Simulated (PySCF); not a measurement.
## Single-point calculation, with input and output: KLi (charge +1)

KLi, charge +1, multiplicity 2, computed with UHF/x2c-svpall (PySCF 2.14.0).

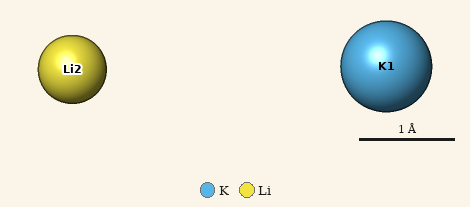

**Figure 1.** The structure as given in the input (ball-and-stick view, seen on its broad side; atoms are numbered from 1 in the order of the input).

### Summary

| quantity | value |
| --- | --- |
| outcome | converged |
| SCF energy | −608.728554 hartree |
| ⟨S²⟩ | 0.750 |
| hardware | 1 CPU thread, shared host |
| wall time | 1.4 s |

### Notes

Notes on the run: PCM is an experimental feature.

### The input
```python
from pyscf import gto, scf, solvent

mol = gto.M(
    atom='K 0 0 0; Li 0 0 3.33',
    basis='x2c-svpall',
    charge=1,
    spin=1,
    verbose=3,
)
mf = scf.UHF(mol)
mf = mf.sfx2c1e()
mf = solvent.PCM(mf)
mf.with_solvent.eps = 32.6
mf.kernel()
mf.analyze()
print('orbital energies (hartree):', [e[max(0, n-3):n+3].round(4) for e, n in zip(mf.mo_energy, mol.nelec)])
```

Run as:
```bash
OMP_NUM_THREADS=1 python input.py
```

### What the program printed
```
WARN: PCM is an experimental feature. It is still in testing.
Features and APIs may be changed in the future.

WARN: HOMO -0.116070456052697 >= LUMO -0.116070456052697

converged SCF energy = -608.728554210832  <S^2> = 0.75006081  2S+1 = 2.0000608
**** MO energy ****
                             alpha | beta                alpha | beta
MO #1   energy= -134.154517279193  | -134.153771037783  occ= 1 | 1
MO #2   energy= -14.6306485458171  | -14.6295054303286  occ= 1 | 1
MO #3   energy= -11.5572380076054  | -11.5565706053     occ= 1 | 1
MO #4   energy= -11.5570069961359  | -11.5565706052993  occ= 1 | 1
MO #5   energy= -11.5570069961351  | -11.5561449017557  occ= 1 | 1
MO #6   energy= -2.49577269263637  | -2.48255193177476  occ= 1 | 1
MO #7   energy= -1.79192645582765  | -1.78821992635892  occ= 1 | 1
MO #8   energy= -0.985542638510688 | -0.982886373498203 occ= 1 | 1
MO #9   energy= -0.984294718615307 | -0.982886373487121 occ= 1 | 1
MO #10  energy= -0.984294718604225 | -0.980784489155282 occ= 1 | 1
MO #11  energy= -0.214892777886309 | 0.00184082604553415 occ= 1 | 0
MO #12  energy= 0.0126978910061011 | 0.0269507514041069 occ= 0 | 0
MO #13  energy= 0.0370889155166056 | 0.0620545166067394 occ= 0 | 0
MO #14  energy= 0.0473974521110512 | 0.0752111338786944 occ= 0 | 0
MO #15  energy= 0.0473974521128241 | 0.0752111338877239 occ= 0 | 0
MO #16  energy= 0.0776178691117825 | 0.0989374260535533 occ= 0 | 0
MO #17  energy= 0.112135130757843  | 0.131385557354211  occ= 0 | 0
MO #18  energy= 0.115506565387578  | 0.139993125337302  occ= 0 | 0
MO #19  energy= 0.115506565396542  | 0.139993125345735  occ= 0 | 0
MO #20  energy= 0.163692404858135  | 0.185602203523998  occ= 0 | 0
MO #21  energy= 0.212573522338625  | 0.218613028229846  occ= 0 | 0
MO #22  energy= 0.212573690217082  | 0.218613196985229  occ= 0 | 0
MO #23  energy= 0.23583238264371   | 0.247562698910511  occ= 0 | 0
MO #24  energy= 0.235832382650421  | 0.247562698916153  occ= 0 | 0
MO #25  energy= 0.338999346069649  | 0.353362811879636  occ= 0 | 0
MO #26  energy= 0.701174093069251  | 0.703839488276294  occ= 0 | 0
MO #27  energy= 0.701174093084927  | 0.703839522157803  occ= 0 | 0
MO #28  energy= 0.702462759068932  | 0.708361747854706  occ= 0 | 0
MO #29  energy= 0.70246279207352   | 0.708361747869768  occ= 0 | 0
MO #30  energy= 0.719339205398756  | 0.724022892113194  occ= 0 | 0
MO #31  energy= 0.71933920540884   | 0.724022892123827  occ= 0 | 0
MO #32  energy= 0.740290300808988  | 0.74868986379611   occ= 0 | 0
MO #33  energy= 0.781449481376926  | 0.787956922305516  occ= 0 | 0

To work with the spin densities directly, `use mulliken_meta_spin()` only printing them here.

 ** Mulliken spin pop alpha/beta on meta-lowdin orthogonal AOs **
 ** Mulliken Spin Density (per atom)  **
spin density of  0 K =      0.34059
spin density of  1 Li =      0.65941
 ** Mulliken pop alpha/beta on meta-lowdin orthogonal AOs **
 ** Mulliken atomic charges   ( Nelec_alpha | Nelec_beta ) **
charge of  0K =      0.65943  (     9.34058      8.99999 )
charge of  1Li =      0.34057  (     1.65942      1.00001 )
Dipole moment(X, Y, Z, Debye): -0.00000, -0.00000,  5.85991
orbital energies (hartree): [array([-0.9843, -0.9843, -0.2149,  0.0127,  0.0371,  0.0474]), array([-0.9829, -0.9829, -0.9808,  0.0018,  0.027 ,  0.0621])]
```

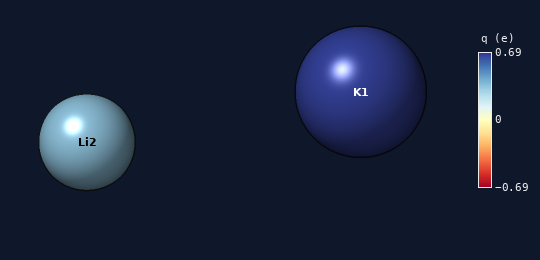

**Figure 2.** meta-Löwdin charges, as the colour of each atom (ball-and-stick view, seen at a tilt; atoms are numbered from 1 in the order of the input). By element: K +0.66 and Li +0.34 e.

Hardware: one thread of Intel Xeon Platinum 8559C. The machine was shared with other jobs.
